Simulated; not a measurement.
# Distances in amorphous HfO₂

Amorphous HfO₂ at 8.55 g/cm³. 84 atoms were held at 3400 K for 0.7 ps with the machine-learned potential MACE-MP-0b2 and cooled to 300 K within 2.7 ps, which gives the atoms little time to settle. After that cell and atoms were relaxed with PBE. g(r) compares the number of pairs at each distance with that of a uniform spread of atoms; distances are smeared by 0.07 Å.

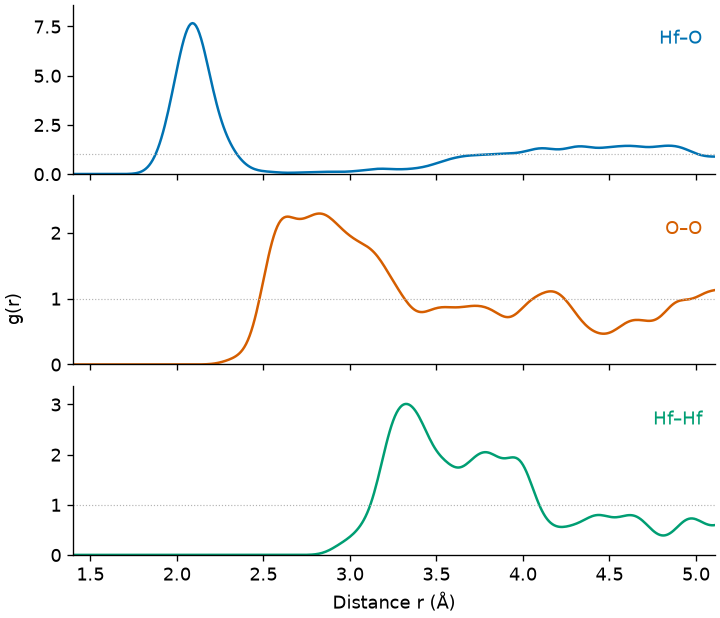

g(r) of Hf–O peaks at 2.1 Å. Counted to 2.7 Å, a Hf atom has 6.0 O neighbours on average. The curves end at 5.1 Å, half the width of the periodic box.

Values given without a source come from calculations.

Run time: 4.4 min on 4 threads of Arm Neoverse V1, shared host (cell relaxation, PBE, HfO2, 84 atoms, k-mesh 1×1×1, cutoff 420 eV).
